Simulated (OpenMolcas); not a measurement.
# C2H6Si (SMILES CC[SiH]): a chain of runs

Aim: a series of 19 runs (HF/ANO-XS-MB, CASSCF(6,6)/ANO-XS-VDZ, CASPT2(6,6)/ANO-XS-VDZ, CASPT2[IPEA 0](6,6)/ANO-XS-VDZ, SC-NEVPT2(6,6)/ANO-XS-VDZ, MC-PDFT[ftPBE](6,6)/ANO-XS-VDZ, MC-PDFT[trevPBE](6,6)/ANO-XS-VDZ, RASPT2(6,8)/ANO-XS-VDZ) of C2H6Si. 

The results are computed with OpenMolcas 26.06.

1 further run of the same task is left out (it didn't finish).

### 1 The structure to begin with

C2H6Si: 9 atoms, total charge 0, spin state singlet. As SMILES, `CC[SiH]`. The coordinates come from a PBE0-D4/def2-TZVP relaxation. This is one conformer, not always the lowest.

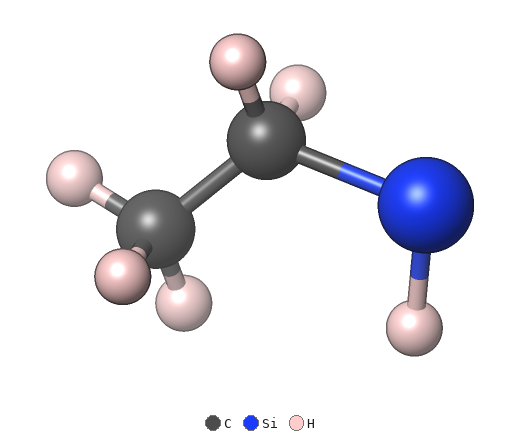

Viewed from a chosen angle; carbon dark grey, silicon blue, hydrogen pink.

### 2 The energy at HF/ANO-XS-MB (DKH2) (run 1)

The input, step1.inp:

```
>>> EXPORT MOLCAS_PRINT=2

&GATEWAY
  XBAS
  C.ANO-XS-MB
  Si.ANO-XS-MB
  H.ANO-XS-MB
  End of Basis
  ZMAT
  C1
  C2 1 1.523047
  Si3 2 1.89057 1 120.95915
  H4 1 1.093904 2 112.04433 3 -172.59996
  H5 1 1.092875 4 107.14328 2 122.07413
  H6 1 1.091995 5 107.25916 4 -115.90627
  H7 2 1.095073 1 111.66655 6 176.02015
  H8 2 1.111173 7 104.09712 1 118.34492
  H9 3 1.532451 2 94.70986 7 164.89204
  End of ZMAT
  Finite

&SEWARD
  Relativistic
  R02E00

&SCF
  PrOrbitals
  1 1

&LOCALISATION
  Occupied
  Freeze
  Pipek-Mezey

&LOCALISATION
  FileOrb
  $Project.LocOrb
  Virtual
  Pipek-Mezey
```

The run is started by

```bash
$ export MOLCAS_MEM=1860
$ pymolcas step1.inp > step1.log
```

Standard output, cut to the lines that bear on the results:

```text
--- Start Module: gateway ---
[...]
--- Stop Module: gateway /rc=_RC_ALL_IS_WELL_ ---
[...]
      Basis functions           25
[...]
       Convergence after  10 Iterations
[...]
::    Total SCF energy                               -368.4529530910
[...]
      Total spin, S                                     0.0000000000
[...]
      Total electronic charge=   32.000000
      Total            charge=   -0.000000
[...]
      Dipole Moment (debye):
      Origin of the operator (angstrom)=    0.8047    0.0175    1.5892
                   X= -7.7405E-02               Y=  6.7768E-02               Z=  5.1788E-02           Total=  1.1518E-01
      Quadrupole Moment (debye*angstrom):
[...]
--- Start Module: localisation ---
[...]
--- Stop Module: localisation /rc=_RC_ALL_IS_WELL_ ---
--- Start Module: localisation ---
[...]
--- Stop Module: localisation /rc=_RC_ALL_IS_WELL_ ---
[...]
```

Wall time 2 s (1 thread of Intel Xeon Platinum 8375C at 2.90GHz (Ice Lake), shared host); peak memory 0.37 GiB.

### 3 The vertical excitations at CASSCF(6,6)/ANO-XS-VDZ (DKH2, RICD fitting, 2 states averaged) (run 2)

The input, step2.input:

```
* C2H6Si CASSCF
&GATEWAY
XBAS
C.ANO-XS-MB
Si.ANO-XS-MB
H.ANO-XS-MB
End of Basis
ZMAT
C1
C2 1 1.523047
Si3 2 1.89057 1 120.95915
H4 1 1.093904 2 112.04433 3 -172.59996
H5 1 1.092875 4 107.14328 2 122.07413
H6 1 1.091995 5 107.25916 4 -115.90627
H7 2 1.095073 1 111.66655 6 176.02015
H8 2 1.111173 7 104.09712 1 118.34492
H9 3 1.532451 2 94.70986 7 164.89204
End of ZMAT
Finite
&SEWARD
Relativistic=R02E00
&RASSCF
FileOrb=$CurrDir/step1.LocOrb
Alter=3
1 12 16
1 17 21
1 19 23
Spin=1
Nactel=6 0 0
Inactive=13
Ras2=6
CIRoot=2 2 1
OrbListing=Nothing
>>> COPY $Project.RunFile RUNFIL1
>>> COPY $Project.RasOrb INPORB
&GATEWAY
XBAS
C.ANO-XS-VDZ
Si.ANO-XS-VDZ
H.ANO-XS-VDZ
End of Basis
ZMAT
C1
C2 1 1.523047
Si3 2 1.89057 1 120.95915
H4 1 1.093904 2 112.04433 3 -172.59996
H5 1 1.092875 4 107.14328 2 122.07413
H6 1 1.091995 5 107.25916 4 -115.90627
H7 2 1.095073 1 111.66655 6 176.02015
H8 2 1.111173 7 104.09712 1 118.34492
H9 3 1.532451 2 94.70986 7 164.89204
End of ZMAT
RICD
Finite
&SEWARD
Relativistic=R02E00
>>> COPY $Project.RunFile RUNFIL2
&EXPBAS
&RASSCF
FileOrb=$Project.ExpOrb
Spin=1
Nactel=6 0 0
Inactive=13
Ras2=6
CIRoot=2 2 1
OrbListing=Nothing
```

The run is started by

```bash
$ export MOLCAS_MEM=1860
$ pymolcas step2.input > step2.log
```

Standard output, cut to the lines that bear on the results:

```text
--- Start Module: gateway ---
[...]
      Basis functions           25
[...]
      Number of active orbitals                  6
[...]
      Spin quantum number                      0.0
[...]
      Active orbitals                            6
[...]
      Number of CSFs                           175
[...]
      Number of root(s) required                 2
[...]
      Convergence after 61 iterations
[...]
      printout of CI-coefficients larger than  0.05 for root  1
      energy=    -368.483492
      conf/sym  111111     Coeff  Weight
             1  222000  -0.97875 0.95795
            11  220200   0.07515 0.00565
            31  202020   0.05035 0.00254
            34  202002   0.13045 0.01702
            40  ud2002  -0.06919 0.00479
            43  022020   0.05923 0.00351
[...]
      Natural orbitals and occupation numbers for root  1
      sym 1:   1.980702   1.950193   1.984744   0.017527   0.019943   0.046890
      Natural orbitals and occupation numbers for root  2
      sym 1:   1.971785   1.016105   1.983232   0.017276   0.026035   0.985567
      ************************************************************************************************************************
      *                                                    Final results                                                     *
[...]
::    RASSCF root number  1 Total energy:   -368.48349189
::    RASSCF root number  2 Total energy:   -368.38197114
[...]
      Basis functions           43
[...]
--- Start Module: expbas ---
[...]
      Convergence after 16 iterations
[...]
      Natural orbitals and occupation numbers for root  1
      sym 1:   1.979346   1.954840   1.982593   0.018264   0.021386   0.043573
      Natural orbitals and occupation numbers for root  2
      sym 1:   1.970710   1.022072   1.981925   0.018110   0.027989   0.979194
      ************************************************************************************************************************
      *                                                    Final results                                                     *
[...]
::    RASSCF root number  1 Total energy:   -368.68646701
::    RASSCF root number  2 Total energy:   -368.58969547
[...]
      Dipole Moment (debye):
      Origin of the operator (angstrom)=    0.8047    0.0175    1.5892
                   X= -1.3387E+00               Y= -1.8475E-01               Z= -1.8765E-01           Total=  1.3643E+00
      Quadrupole Moment (debye*angstrom):
[...]
```

It took 12 s on 1 thread of Intel Xeon Platinum 8375C at 2.90GHz (Ice Lake), shared host; peak memory 0.37 GiB.

Runs 3 to 18 aren't shown in full; the table further down has their settings and results.

[end of part 1 of 2]
